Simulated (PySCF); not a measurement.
# C5H11BCl2Si: what the fields show

```yaml
atoms:
  - { symbol: C, position_ang: [2.4981, -1.1838, 0.4854] }
  - { symbol: C, position_ang: [2.0478, 0.0125, 0.0847] }
  - { symbol: C, position_ang: [3.0441, 1.0915, -0.2539] }
  - { symbol: B, position_ang: [0.5341, 0.3331, -0.0100] }
  - { symbol: Si, position_ang: [-0.8383, -1.0454, 0.2545] }
  - { symbol: C, position_ang: [-2.5675, -0.5644, -0.4533] }
  - { symbol: C, position_ang: [-2.9315, 0.8542, -0.1420] }
  - { symbol: Cl, position_ang: [-4.6105, 1.2436, -0.6430] }
  - { symbol: Cl, position_ang: [-2.7778, 1.1776, 1.5991] }
  - { symbol: H, position_ang: [1.8252, -1.9844, 0.7417] }
  - { symbol: H, position_ang: [3.5524, -1.4004, 0.5803] }
  - { symbol: H, position_ang: [2.9279, 1.9299, 0.4317] }
  - { symbol: H, position_ang: [2.8637, 1.4669, -1.2598] }
  - { symbol: H, position_ang: [4.0687, 0.7305, -0.1934] }
  - { symbol: H, position_ang: [0.2463, 1.4500, -0.2374] }
  - { symbol: H, position_ang: [-0.6097, -2.3432, -0.4191] }
  - { symbol: H, position_ang: [-1.0774, -1.4133, 1.6624] }
  - { symbol: H, position_ang: [-3.3242, -1.2321, -0.0439] }
  - { symbol: H, position_ang: [-2.5853, -0.6880, -1.5364] }
  - { symbol: H, position_ang: [-2.2913, 1.5760, -0.6507] }
```

Geometry: GFN2-xTB.

All numbers below come from PySCF 2.14.0, PBE0/pcSseg-1, SCF density, gas phase, non-relativistic.

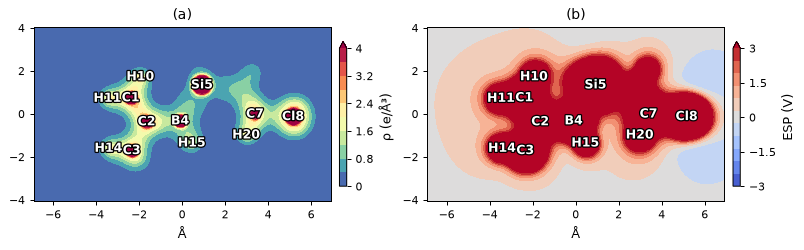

Figure 1. (a) total electron density; (b) molecular electrostatic potential on the plane of atoms H10, C1 and H11.

What does the map show?

Answer. The plane passes through C, B, Si, Cl and H nuclei. C–C (1.34 Å): ρ is about 2.3 e/Å³ halfway. C–B (1.55 Å): ρ is about 1.4 e/Å³ halfway. C–Cl (1.79 Å): ρ is about 1.3 e/Å³ halfway. Si–B (1.96 Å): ρ is about 0.84 e/Å³ halfway. C–H (1.08 Å): the density is about 2.1 e/Å³ at the midpoint. In this plane, outside the dense part of the molecule, the potential is most negative (−0.7 V) near Cl8.

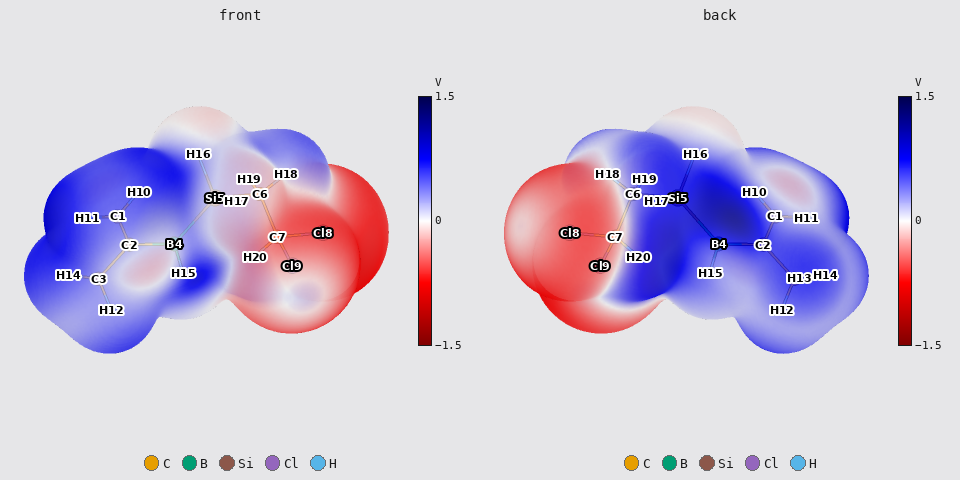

Figure 2. The molecular electrostatic potential painted on the density surface at 0.001 e/bohr³, seen from the front and from behind; red is negative and blue positive.

Which sites attract a positive test charge, and which a negative one?

Answer. A positive charge is drawn to the negative regions and a negative charge to the positive ones. The most negative region (about −0.8 V) lies over Cl8 and Cl9, the most positive (about +1.1 V) over B4 and Si5.

Cost: the PBE0/pcSseg-1 NMR shielding run behind this (20 atoms in its input) took 1.8 min of wall time on one thread of Arm Neoverse N1, with a peak memory of 1.1 GiB. The host was shared with other jobs, which can slow a run.
